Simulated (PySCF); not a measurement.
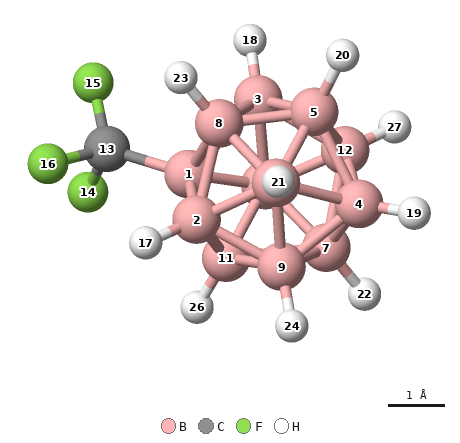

This is the input geometry for a relaxation of CH$_{11}$B$_{12}$F$_{3}$ (charge −2). A ball-and-stick model, seen at a tilt.

The start comes from GFN2-xTB. Its atoms were then displaced at random by about 0.03 Å.

Method: PBE0-D3(BJ)/def2-SVP geometry optimisation, gas phase in PySCF.

```xyz
27

B    -0.9841   -0.6576    0.1717
B     0.2444   -0.7462    1.3352
B    -1.0713    1.0248   -0.5924
B     1.9438    1.0333   -0.2914
B     0.3482    1.8701    0.1303
B     1.1259    0.8211    1.3269
B     1.4253   -0.3806   -1.2767
B    -0.5823    0.8240    1.1497
B     1.7770   -0.5763    0.5027
B    -0.3756   -0.3832   -1.4283
B     0.3931   -1.4746   -0.2525
B     0.5348    1.1635   -1.4328
C    -2.5326   -1.3332    0.3432
F    -2.7144   -2.4692   -0.4015
F    -3.6198   -0.6715    0.1496
F    -2.6899   -1.8368    1.6577
H     0.1626   -1.3783    2.3276
H    -2.0421    1.6170   -0.9055
H     2.8888    1.5881   -0.4341
H     0.2667    3.1132    0.3333
H     1.6328    1.2352    2.3016
H     2.1491   -0.8539   -2.1783
H    -1.3397    1.2540    1.9687
H     2.7725   -1.1581    0.7859
H    -0.8679   -0.8387   -2.4355
H     0.3962   -2.6215   -0.4331
H     0.6058    1.7896   -2.4015
```

**Where does the relaxation end?**

Over 18 geometry steps the energy falls by 24.7 kcal/mol. The largest move after the best rigid fit is that of B1, 0.11 Å. Largest moves by element: B 0.11 Å, F 0.10 Å, H 0.08 Å, C 0.08 Å. Some distances before and after: B1–B11 1.657 → 1.775 Å, B4–H19 1.105 → 1.219 Å, B1–C13 1.698 → 1.611 Å, B1–B2 1.694 → 1.779 Å. Among the angles between lasting bonds that change: B3–B1–C13 111.1° → 121.3°, B1–C13–F15 123.4° → 114.4°, B8–B3–B12 102.3° → 108.1°.

Step by step:

| step | E − E(0), kcal/mol |
| --- | --- |
| 0 | 0.00 |
| 1 | -18.32 |
| 2 | -22.36 |
| 3 | -23.77 |
| 4 | -24.21 |
| 5 | -24.44 |
| 6 | -24.53 |
| 7 | -24.57 |
| 8 | -24.59 |
| 9 | -24.60 |
| 10 | -24.61 |
| 11 | -24.63 |
| 12 | -24.65 |
| 13 | -24.67 |
| 14 | -24.69 |
| 15 | -24.71 |
| 16 | -24.71 |
| 17 | -24.70 |
| 18 | -24.71 |

Final geometry:

```xyz
27

B    -1.0745   -0.5926    0.1642
B     0.2433   -0.7252    1.3512
B    -1.0196    1.0232   -0.5784
B     1.8475    1.0246   -0.2840
B     0.3518    1.8952    0.1469
B     1.1300    0.8179    1.3362
B     1.3982   -0.3902   -1.2724
B    -0.6445    0.8142    1.1569
B     1.7772   -0.5949    0.4589
B    -0.3751   -0.3933   -1.4549
B     0.4060   -1.4739   -0.2629
B     0.5176    1.1484   -1.4653
C    -2.4710   -1.3675    0.3777
F    -2.6577   -2.4290   -0.4561
F    -3.5759   -0.5957    0.1893
F    -2.6364   -1.8891    1.6236
H     0.1319   -1.3982    2.3561
H    -2.0302    1.5901   -0.9421
H     2.9049    1.6095   -0.4449
H     0.3310    3.1036    0.2978
H     1.6703    1.2502    2.3386
H     2.1304   -0.8262   -2.1424
H    -1.3896    1.2296    2.0234
H     2.7819   -1.1758    0.8289
H    -0.9256   -0.8381   -2.4428
H     0.4095   -2.6810   -0.4050
H     0.6161    1.8185   -2.4779
```

The end point in the same view:

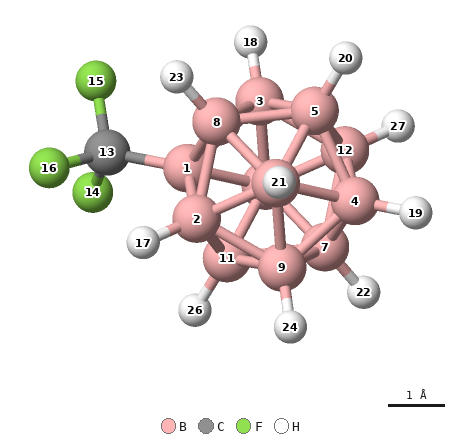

Limits of the set-up: the basis has no diffuse functions, which an anion needs.

Cost: the PBE0-D3(BJ)/def2-SVP geometry optimisation behind this (27 atoms in its input) took 32 min of wall time on one thread of Arm Neoverse N1, with a peak memory of 1.8 GiB. The host was shared with other jobs, which can slow a run.
